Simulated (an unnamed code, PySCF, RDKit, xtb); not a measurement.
# Isomers of C6H9ClO, a sample narrowed down

A sample of isomers of C6H9ClO is drawn. Aim: find which of them has the lowest free energy at 298.15 K, then its properties. The sample is small against all isomers, and the most stable one of this formula need not be in it.

Plan: many cheap relaxations first (GFN2-xTB), then density-functional screening, relaxation at PBE-D3(BJ)/def2-SVP, vibrations (at GFN2-xTB) and a final energy. The numbers are computed, not measured.

## 1. Drawing up candidates

Isomers were taken from a list of plausible structures; this is a sample, not all of them. That gives 3 candidates.

| label | SMILES | spin |
| --- | --- | --- |
| c282 | OC1=C(CCl)CCC1 | singlet |
| c462 | OC1=CCC[C@@H]1CCl | singlet |
| c546 | O=C1CCC[C@@H]1CCl | singlet |

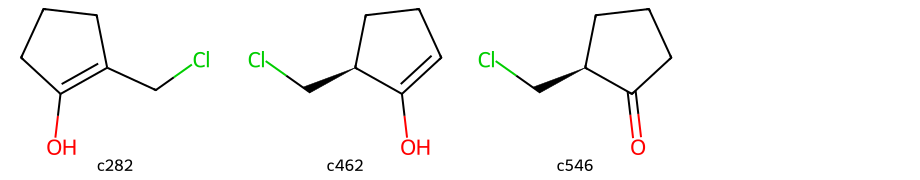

Structural formulas of the candidates.

Candidates are built by distance geometry, with a force field where one applies, in up to four conformers (letters a to d).

## 2. Search with GFN2-xTB

All 11 starts are relaxed the same way. One of them, c546a (taken from a list of tautomers, embedded by distance geometry and MMFF94), in full:

start.xyz reads:

```xyz
17
c546a
C     -0.674730     0.137585    -0.799089
C     -1.407703    -0.399312    -1.974251
C     -0.811154    -1.801362    -2.024759
C     -0.441003    -2.176380    -0.629533
C      0.152731    -0.923110    -0.052302
C      0.046161    -0.723231     1.473169
Cl     0.947096    -2.014419     2.301839
O     -0.714401     1.346417    -0.458931
H     -1.254446     0.182596    -2.855449
H     -2.462855    -0.453052    -1.697324
H     -1.555711    -2.557838    -2.447406
H      0.060016    -1.847583    -2.634049
H      0.229426    -3.008487    -0.562132
H     -1.349791    -2.460708     0.004587
H      1.201988    -0.783439    -0.429424
H      0.481324     0.215100     1.777222
H     -0.973804    -0.725122     1.813324
```

Started as:

```console
$ xtb start.xyz --gfn 2 --opt
```

Output (excerpt; [...] marks lines left out):

```text
* xtb version 6.7.1
[...]
          :  # basis functions                  47          :
[...]
          :  # electrons                        46          :
[...]
          :  Hamiltonian                  GFN2-xTB          :
[...]
          :  net charge                          0          :
          :  unpaired electrons                  0          :
[...]
   *** convergence criteria satisfied after 13 iterations ***
[...]
   *** GEOMETRY OPTIMIZATION CONVERGED AFTER 10 ITERATIONS ***
[...]
   *** convergence criteria satisfied after 3 iterations ***
[...]
         ::                     SUMMARY                     ::
         :::::::::::::::::::::::::::::::::::::::::::::::::::::
         :: total energy             -26.060253193894 Eh    ::
         :: gradient norm              0.000470354575 Eh/a0 ::
         :: HOMO-LUMO gap              3.872145552376 eV    ::
         ::.................................................::
         :: SCC energy               -26.337794846614 Eh    ::
         :: -> isotropic ES            0.030925980793 Eh    ::
         :: -> anisotropic ES          0.000925163492 Eh    ::
         :: -> anisotropic XC          0.009717114881 Eh    ::
         :: -> dispersion             -0.012534937299 Eh    ::
         :: repulsion energy           0.277541652720 Eh    ::
         :: add. restraining           0.000000000000 Eh    ::
         :: total charge              -0.000000000000 e     ::
         :::::::::::::::::::::::::::::::::::::::::::::::::::::
[...]
        23        2.0000           -0.4044487             -11.0056 (HOMO)
        24                         -0.2621500              -7.1335 (LUMO)
[...]
     #   Z          covCN         q      C6AA      α(0)
     1   6          2.837     0.239    23.022     7.863
     2   6          3.823    -0.091    22.219     6.708
     3   6          3.828    -0.064    21.704     6.629
     4   6          3.829    -0.065    21.730     6.633
     5   6          3.902    -0.047    21.353     6.568
     6   6          3.716     0.034    20.118     6.408
     7  17          0.917    -0.207   105.680    15.727
     8   8          0.856    -0.351    20.730     6.104
     9   1          0.925     0.070     2.085     2.258
    10   1          0.924     0.075     2.032     2.229
    11   1          0.925     0.046     2.367     2.406
    12   1          0.924     0.044     2.399     2.422
    13   1          0.925     0.053     2.282     2.362
    14   1          0.924     0.046     2.374     2.409
[...]
     #   Z sym  total        # sym  WBO       # sym  WBO       # sym  WBO
 ---------------------------------------------------------------------------
     1   6      3.914 --     8      1.878     2      0.990     5      0.955
     2   6      3.996 --     3      1.008     1      0.990     9      0.958
                            10      0.942
     3   6      3.996 --     2      1.008     4      1.004    12      0.980
                            11      0.979
     4   6      3.994 --     3      1.004     5      0.995    13      0.978
                            14      0.977
     5   6      3.993 --     6      1.002     4      0.995     1      0.955
                            15      0.934
     6   6      3.939 --     5      1.002    17      0.978    16      0.975
                             7      0.946
     7  17      0.993 --     6      0.946
     8   8      2.094 --     1      1.878
[...]
molecular dipole:
                 x           y           z       tot (Debye)
 q only:       -0.506      -0.569      -0.876
   full:       -0.510      -0.656      -0.844       3.010
molecular quadrupole (traceless):
[...]
          | TOTAL ENERGY              -26.060253193894 Eh   |
          | GRADIENT NORM               0.000470354575 Eh/α |
          | HOMO-LUMO GAP               3.872145552376 eV   |
           -------------------------------------------------
[...]
```

## 3. Distinct minima at GFN2-xTB

11 of the 11 relaxations converged; the search merged 1 into others by its test of bonds and energy. 10 distinct structures remain:

```csv
label,start,SMILES after,spin,energy (kcal/mol)
c546a,drawn,O=C1CCC[C@@H]1CCl,singlet,0.0
c546b,drawn,O=C1CCC[C@@H]1CCl,singlet,0.5
c546c,drawn,O=C1CCC[C@@H]1CCl,singlet,1.1
c546d,drawn,O=C1CCC[C@@H]1CCl,singlet,2.6
c282c,drawn,OC1=C(CCl)CCC1,singlet,7.1
c282a,drawn,OC1=C(CCl)CCC1,singlet,8.4
c462b,drawn,OC1=CCC[C@@H]1CCl,singlet,9.9
c462a,drawn,OC1=CCC[C@@H]1CCl,singlet,10.0
c462c,drawn,OC1=CCC[C@@H]1CCl,singlet,10.2
c462d,drawn,OC1=CCC[C@@H]1CCl,singlet,12.2
```

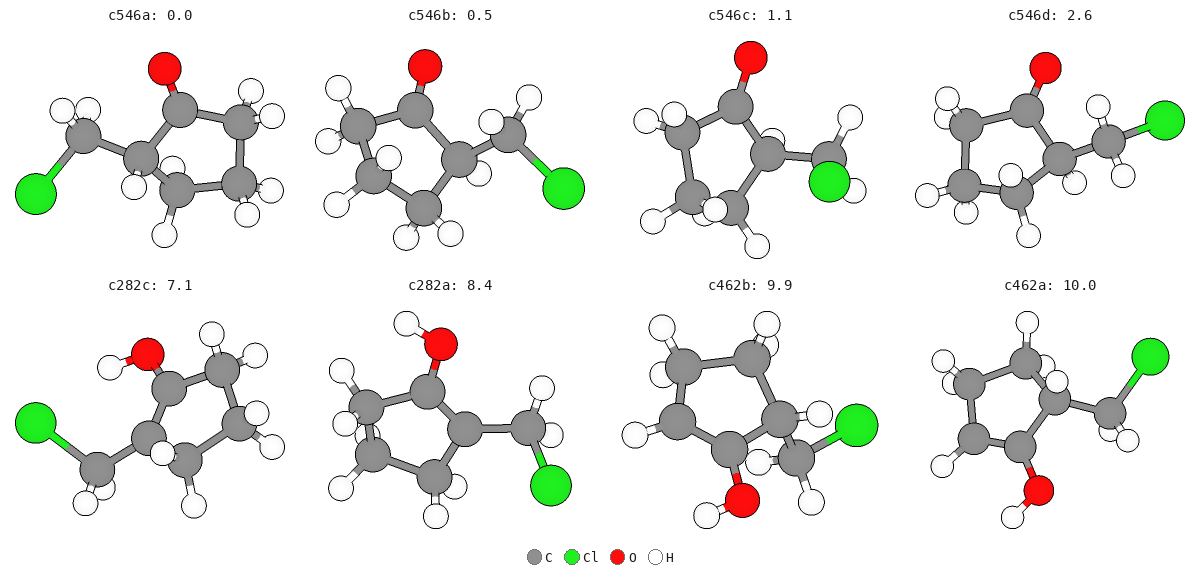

The 8 lowest minima that did not fall apart, with their GFN2-xTB energies in kcal/mol.

## 4. Single points on the low minima

A choice of the minima (the low ones first, few conformers of a pattern, up to a cap) and the lowest that fell apart get a single point at r2SCAN-D4/def2-SVP on the tight-binding geometry, and one at HF/STO-3G for comparison. Some singlets are also tried as triplets at the same geometry (label ending in t). Within 40 kcal/mol but not screened, among others: c546c, c546d, c462c, c462d. The first, c546a:

input.yaml reads:

```yaml
basis:
  gaussian:
    orbitals: def2-SVP
crystal:
  periodic: [false, false, false]
  atoms:
    - {symbol: C, position_ang: [-0.646341, 0.205976, -0.778690]}
    - {symbol: C, position_ang: [-1.372822, -0.417799, -1.947164]}
    - {symbol: C, position_ang: [-0.839812, -1.845563, -2.041976]}
    - {symbol: C, position_ang: [-0.475625, -2.195711, -0.598389]}
    - {symbol: C, position_ang: [0.118202, -0.897836, -0.050819]}
    - {symbol: C, position_ang: [0.043381, -0.726448, 1.455159]}
    - {symbol: Cl, position_ang: [1.072810, -1.928659, 2.281490]}
    - {symbol: O, position_ang: [-0.669164, 1.362663, -0.459151]}
    - {symbol: H, position_ang: [-1.238757, 0.170542, -2.853896]}
    - {symbol: H, position_ang: [-2.438722, -0.409562, -1.706128]}
    - {symbol: H, position_ang: [-1.568493, -2.535484, -2.463041]}
    - {symbol: H, position_ang: [0.054455, -1.868835, -2.666555]}
    - {symbol: H, position_ang: [0.219508, -3.030054, -0.531832]}
    - {symbol: H, position_ang: [-1.375011, -2.452922, -0.035681]}
    - {symbol: H, position_ang: [1.164894, -0.807308, -0.365484]}
    - {symbol: H, position_ang: [0.397741, 0.261772, 1.748159]}
    - {symbol: H, position_ang: [-0.973099, -0.877118, 1.819490]}
hamiltonian:
  xc: {name: r2SCAN}
  dispersion: d4
scf:
  lower_state_search: off
output: {orbitals: {seedname: orbitals}}
```

Started as:

```console
$ dft run input.yaml --threads 2 --pin off --max-ram 5220MiB --events-out events.jsonl --progress --plain --runs-dir runs
```

Output (excerpt; [...] marks lines left out):

```text
Warning: RAYON_NUM_THREADS=2 ignored (pool sized by the plan → 2); use --threads N
Functional definition: r2SCAN
  name "r2SCAN"
[...]
1808 factors; their error is unknown
[...]
mean field -20922.93143009 eV, -768.9035479835 hartree, gradient 3.1e-6 eV, S^2 0.000000; 0 other end points of the search recorded, 0 dependent functions left out
reference -20922.93144019 eV, -768.9035483549 hartree; 35, 35 occupied and 126, 126 virtual orbitals, 1808 factors
Total energy: -20923.05155335 eV, -768.9079624318 hartree
Checks for a lower state left out: stability, starts, cluster_reference, orbital_swaps, neighbouring_geometries, increment
```

Wall time 5.1 s (2 threads of Arm Neoverse V2, shared host); peak memory 0.22 GiB.

Relative energies in kcal/mol, each column from its lowest structure that stays in one piece:

```csv
label,SMILES,spin,GFN2-xTB,HF/STO-3G,r2SCAN-D4/def2-SVP
c546a,O=C1CCC[C@@H]1CCl,singlet,0.0,0.0,0.0
c546b,O=C1CCC[C@@H]1CCl,singlet,0.5,0.8,1.3
c282c,OC1=C(CCl)CCC1,singlet,7.1,16.1,10.3
c282a,OC1=C(CCl)CCC1,singlet,8.4,16.3,11.9
c462a,OC1=CCC[C@@H]1CCl,singlet,10.0,19.1,13.3
c462b,OC1=CCC[C@@H]1CCl,singlet,9.9,19.4,13.4
c546at,O=C1CCC[C@@H]1CCl,triplet,–,–,81.8
c282ct,OC1=C(CCl)CCC1,triplet,–,–,97.7
```

## 5. Relaxing the best candidates

3 candidates are relaxed at PBE-D3(BJ)/def2-SVP (chosen among the lowest in one piece, one conformer a pattern). The first, c546a:

Changes to input.yaml since step 4:

```diff
@@ -1,4 +1 @@
-basis:
-  gaussian:
-    orbitals: def2-SVP
 crystal:
@@ -23,7 +20,6 @@
     - {symbol: H, position_ang: [-0.973099, -0.877118, 1.819490]}
-hamiltonian:
-  xc: {name: r2SCAN}
-  dispersion: d4
-scf:
-  lower_state_search: off
-output: {orbitals: {seedname: orbitals}}
+basis:
+  gaussian: {orbitals: def2-SVP}
+hamiltonian: {xc: {name: PBE}, dispersion: d3bj}
+scf: {lower_state_search: off}
+relax: {f_tol: 0.006}
```

Started as:

```console
$ dft run input.yaml --threads 2 --pin off --max-ram 5220MiB --events-out events.jsonl --progress --plain --runs-dir runs
```

Output (excerpt; [...] marks lines left out):

```text
Warning: RAYON_NUM_THREADS=2 ignored (pool sized by the plan → 2); use --threads N
[...]
Functional definition: PBE
  name "PBE"
[...]
1808 factors; their error is unknown
[...]
mean field -20912.77760190 eV, -768.5304016800 hartree, gradient 6.7e-6 eV, S^2 0.000000; 0 other end points of the search recorded, 0 dependent functions left out
[...]
reference -20912.77763784 eV, -768.5304030007 hartree; 35, 35 occupied and 126, 126 virtual orbitals, 1808 factors
relax step   1: F+E_penalty+E_count = -20913.24926461 eV  Δ(F+E_penalty+E_count) = +0.000e0 eV  max|allowed force component| = 1.392e0 eV/Å  Δτ_max = 0.0000 Å  (20 SCF iters, accepted)
[...]
relax step   3: F+E_penalty+E_count = -20913.35173611 eV  Δ(F+E_penalty+E_count) = -9.363e-3 eV  max|allowed force component| = 1.176e-1 eV/Å  Δτ_max = 0.0290 Å  (22 SCF iters, accepted)
[...]
Atom 8 at    -1.219982     0.215711    -2.881370 Å, force     0.001412     0.000934    -0.000182 eV/Å
Atom 9 at    -2.458105    -0.399575    -1.763378 Å, force     0.000126     0.000065    -0.002461 eV/Å
Atom 10 at    -1.536968    -2.558104    -2.535532 Å, force    -0.001286    -0.000308    -0.000134 eV/Å
Atom 11 at     0.104003    -1.871553    -2.664156 Å, force     0.000195    -0.000297    -0.000763 eV/Å
Atom 12 at     0.166115    -3.081950    -0.491465 Å, force     0.000606    -0.000525     0.000209 eV/Å
Atom 13 at    -1.446114    -2.453651    -0.049622 Å, force    -0.000490    -0.000408     0.000354 eV/Å
Atom 14 at     1.141543    -0.821211    -0.389666 Å, force     0.001290     0.000429    -0.000346 eV/Å
Atom 15 at     0.434884     0.294610     1.732820 Å, force    -0.000802     0.002017    -0.000476 eV/Å
Atom 16 at    -0.931270    -0.861121     1.893963 Å, force    -0.001168     0.000246    -0.000223 eV/Å
Dipole moment:    -0.203850    -0.292275    -0.392589 e Å
Checks for a lower state left out: stability, starts, cluster_reference, orbital_swaps, neighbouring_geometries, increment
```

Run time: 28 s. Hardware: 2 threads of Arm Neoverse V2, shared host; peak memory 0.22 GiB.

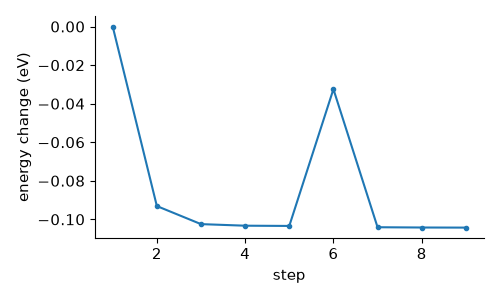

Energy along the run, all evaluated steps.

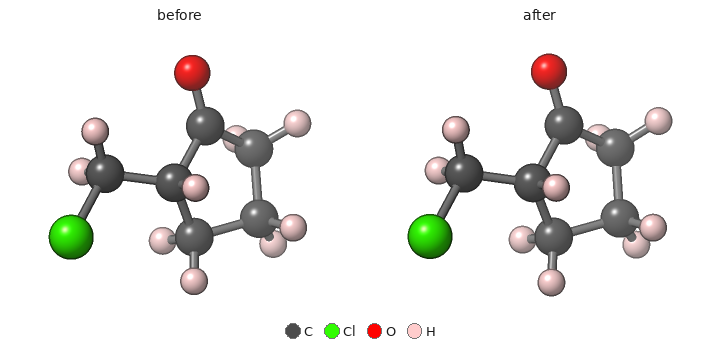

Before and after, at one scale.

After the run. Some bond lengths: C1–C2 1.532 Å, C2–C3 1.536 Å, C3–C4 1.543 Å, C1–C5 1.545 Å, C4–C5 1.535 Å, C5–C6 1.516 Å, C6–Cl7 1.807 Å, C1–O8 1.215 Å, C2–H9 1.108 Å, C2–H10 1.113 Å, C3–H11 1.107 Å, C3–H12 1.111 Å, C4–H13 1.106 Å, C4–H14 1.113 Å, C5–H15 1.117 Å, C6–H16 1.106 Å. Some angles: C1–C2–C3 105.2°, C2–C1–C5 108.0°, C2–C1–O8 126.7°, C5–C1–O8 125.3°, C2–C3–C4 104.0°, C3–C4–C5 103.7°, C1–C5–C4 104.0°, C1–C5–C6 112.1°, C4–C5–C6 118.4°, C5–C6–Cl7 111.9°.

## 6. The relaxed candidates

| label | spin | r2SCAN-D4/def2-SVP (kcal/mol) | PBE-D3(BJ)/def2-SVP, relaxed (kcal/mol) | time |
| --- | --- | --- | --- | --- |
| c546a | singlet | 0.0 | 0.0 | 28 s |
| c282c | singlet | 10.3 | 8.6 | 25 s |
| c462a | singlet | 13.3 | 13.0 | 28 s |

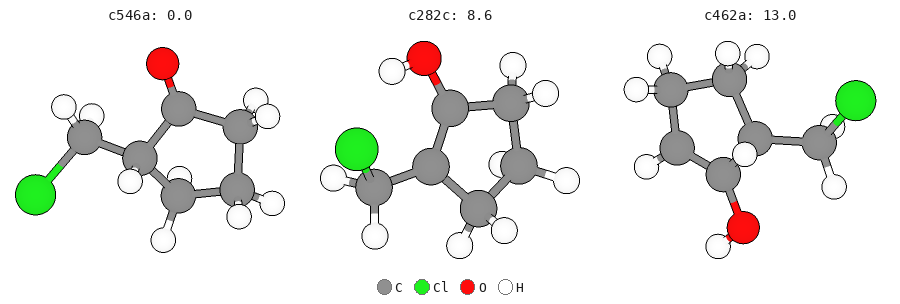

The relaxed structures, with energies at PBE-D3(BJ)/def2-SVP in kcal/mol.

## 7. Are they minima? Harmonic frequencies

The lowest few go on as finalists. In this search the thermal terms come from GFN2-xTB at its own nearest minimum. The first, c546a:

start.xyz reads:

```xyz
17
c546a
C     -0.678905     0.204450    -0.759895
C     -1.366387    -0.413347    -1.981333
C     -0.829474    -1.850078    -2.062446
C     -0.508297    -2.211340    -0.597542
C      0.089601    -0.917840    -0.027569
C      0.085598    -0.723278     1.475768
Cl     1.162521    -1.909073     2.311024
O     -0.735617     1.365003    -0.404111
H     -1.219982     0.215711    -2.881370
H     -2.458105    -0.399575    -1.763378
H     -1.536968    -2.558104    -2.535532
H      0.104003    -1.871553    -2.664156
H      0.166115    -3.081950    -0.491465
H     -1.446114    -2.453651    -0.049622
H      1.141543    -0.821211    -0.389666
H      0.434884     0.294610     1.732820
H     -0.931270    -0.861121     1.893963
```

Started as:

```console
$ xtb start.xyz --gfn 2 --ohess tight
```

Output (excerpt; [...] marks lines left out):

```text
* xtb version 6.7.1
[...]
          :  # basis functions                  47          :
[...]
          :  # electrons                        46          :
[...]
          :  Hamiltonian                  GFN2-xTB          :
[...]
          :  net charge                          0          :
          :  unpaired electrons                  0          :
[...]
   *** convergence criteria satisfied after 13 iterations ***
[...]
   *** GEOMETRY OPTIMIZATION CONVERGED AFTER 13 ITERATIONS ***
[...]
   *** convergence criteria satisfied after 3 iterations ***
[...]
         ::                     SUMMARY                     ::
         :::::::::::::::::::::::::::::::::::::::::::::::::::::
         :: total energy             -26.060253634523 Eh    ::
         :: gradient norm              0.000098842104 Eh/a0 ::
         :: HOMO-LUMO gap              3.872622519291 eV    ::
         ::.................................................::
         :: SCC energy               -26.337765270138 Eh    ::
         :: -> isotropic ES            0.030934203276 Eh    ::
         :: -> anisotropic ES          0.000922123739 Eh    ::
         :: -> anisotropic XC          0.009712227504 Eh    ::
         :: -> dispersion             -0.012532294686 Eh    ::
         :: repulsion energy           0.277511635615 Eh    ::
         :: add. restraining           0.000000000000 Eh    ::
         :: total charge               0.000000000000 e     ::
         :::::::::::::::::::::::::::::::::::::::::::::::::::::
[...]
        23        2.0000           -0.4044395             -11.0054 (HOMO)
        24                         -0.2621230              -7.1327 (LUMO)
[...]
molecular dipole:
                 x           y           z       tot (Debye)
 q only:       -0.504      -0.570      -0.879
   full:       -0.507      -0.656      -0.848       3.015
molecular quadrupole (traceless):
[...]
          | TOTAL ENERGY              -26.060253634555 Eh   |
          | TOTAL ENTHALPY            -25.913431540662 Eh   |
          | TOTAL FREE ENERGY         -25.955997409073 Eh   |
          | GRADIENT NORM               0.000099048140 Eh/α |
[...]
```

## 8. Zero-point energy and free-energy terms

As xtb prints them, at 298.15 K, with its own treatment of low modes:

```csv
label,SMILES,spin,lowest mode (cm⁻¹),zero-point (kcal/mol),G − E (kcal/mol)
c546a,O=C1CCC[C@@H]1CCl,singlet,60,86.5,65.4
c282c,OC1=C(CCl)CCC1,singlet,43,86.1,65.1
c462a,OC1=CCC[C@@H]1CCl,singlet,64,86.2,65.1
```

## 9. Last filter: a higher level

Single points at CCSD(T)/def2-SVP + MP2/def2-TZVPP - MP2/def2-SVP on the refined geometries decide the order.

c546a, CCSD(T)/def2-SVP:

input.yaml reads:

```yaml
crystal:
  periodic: [false, false, false]
  atoms:
    - {symbol: C, position_ang: [-0.678905, 0.204450, -0.759895]}
    - {symbol: C, position_ang: [-1.366387, -0.413347, -1.981333]}
    - {symbol: C, position_ang: [-0.829474, -1.850078, -2.062446]}
    - {symbol: C, position_ang: [-0.508297, -2.211340, -0.597542]}
    - {symbol: C, position_ang: [0.089601, -0.917840, -0.027569]}
    - {symbol: C, position_ang: [0.085598, -0.723278, 1.475768]}
    - {symbol: Cl, position_ang: [1.162521, -1.909073, 2.311024]}
    - {symbol: O, position_ang: [-0.735617, 1.365003, -0.404111]}
    - {symbol: H, position_ang: [-1.219982, 0.215711, -2.881370]}
    - {symbol: H, position_ang: [-2.458105, -0.399575, -1.763378]}
    - {symbol: H, position_ang: [-1.536968, -2.558104, -2.535532]}
    - {symbol: H, position_ang: [0.104003, -1.871553, -2.664156]}
    - {symbol: H, position_ang: [0.166115, -3.081950, -0.491465]}
    - {symbol: H, position_ang: [-1.446114, -2.453651, -0.049622]}
    - {symbol: H, position_ang: [1.141543, -0.821211, -0.389666]}
    - {symbol: H, position_ang: [0.434884, 0.294610, 1.732820]}
    - {symbol: H, position_ang: [-0.931270, -0.861121, 1.893963]}
basis:
  gaussian:
    orbitals: def2-SVP
total_charge: 0
correlation:
  method: ccsd_t
  frozen_orbitals: {H: 0, O: 1, Cl: 5, C: 1}
```

Started as:

```console
$ dft run input.yaml --threads 2 --pin off --max-ram 5220MiB --events-out events.jsonl --progress --plain --runs-dir runs
```

Output (excerpt; [...] marks lines left out):

```text
Warning: RAYON_NUM_THREADS=2 ignored (pool sized by the plan → 2); use --threads N
Functional definition: HF
  name "HF"
[...]
1635 factors; integrals over basis functions are off by at most 1.2e-3 eV
[...]
mean field -20855.90728896 eV, -766.4404562277 hartree, gradient 2.1e-6 eV, S^2 0.000000; 0 other end points of the search recorded, 0 dependent functions left out
12 core orbitals not correlated: weight in the atoms' cores, before any rotation towards them, 1.000 or more for the frozen orbitals, at most 0.000 for the correlated occupied ones
reference -20855.90728896 eV, -766.4404562277 hartree; 23, 23 occupied and 126, 126 virtual orbitals, 1635 factors
second order -30.99680535 eV of doubles, -0.00000000 eV of singles
cycle   1  -31.94147516 eV  change   -9.4e-1 eV  update   1.3e-1
[...]
cycle   9  -32.95741160 eV  change   -4.1e-5 eV  update   3.8e-5
perturbative correction -1.09938030 eV, -0.0404014807 hartree
Total energy: -20889.96408086 eV, -767.6920202453 hartree
```

It took 1.9 min on 2 threads of Arm Neoverse V2, shared host; peak memory 1.8 GiB.

## 10. c546a at MP2/def2-TZVPP

Changes to input.yaml since step 9:

```diff
@@ -1 +1,4 @@
+basis:
+  gaussian:
+    orbitals: def2-TZVPP
 crystal:
@@ -20,8 +23,4 @@
     - {symbol: H, position_ang: [-0.931270, -0.861121, 1.893963]}
-basis:
-  gaussian:
-    orbitals: def2-SVP
-total_charge: 0
 correlation:
-  method: ccsd_t
+  method: mp2
   frozen_orbitals: {H: 0, O: 1, Cl: 5, C: 1}
```

Started as:

```console
$ dft run input.yaml --threads 2 --pin off --max-ram 5220MiB --events-out events.jsonl --progress --plain --runs-dir runs
```

Output:

```text
Warning: RAYON_NUM_THREADS=2 ignored (pool sized by the plan → 2); use --threads N
Functional definition: HF
  name "HF"
  exchange = exact_x
  correlation = 0
2302 factors; integrals over basis functions are off by at most 1.2e-3 eV
mean field evaluation 1: about -20863.6773 eV, gradient 4.6e1 eV
mean field evaluation 2: about -20864.0749 eV, gradient 4.6e1 eV
mean field evaluation 4: about -20869.4337 eV, gradient 6.7e0 eV
mean field evaluation 8: about -20869.5762 eV, gradient 5.8e-1 eV
mean field evaluation 16: about -20869.5787 eV, gradient 2.7e-6 eV
mean field -20869.57874027 eV, -766.9428727964 hartree, gradient 2.7e-6 eV, S^2 0.000000; 0 other end points of the search recorded, 0 dependent functions left out
12 core orbitals not correlated: weight in the atoms' cores, before any rotation towards them, 1.000 or more for the frozen orbitals, at most 0.000 for the correlated occupied ones
reference -20869.57874027 eV, -766.9428727964 hartree; 23, 23 occupied and 350, 350 virtual orbitals, 2302 factors
second order -38.61091664 eV of doubles, -0.00000000 eV of singles
Total energy: -20908.18965691 eV, -768.3617978115 hartree
```

It took 26 s on 2 threads of Arm Neoverse V2, shared host; peak memory 1.7 GiB.

[end of part 1 of 2]
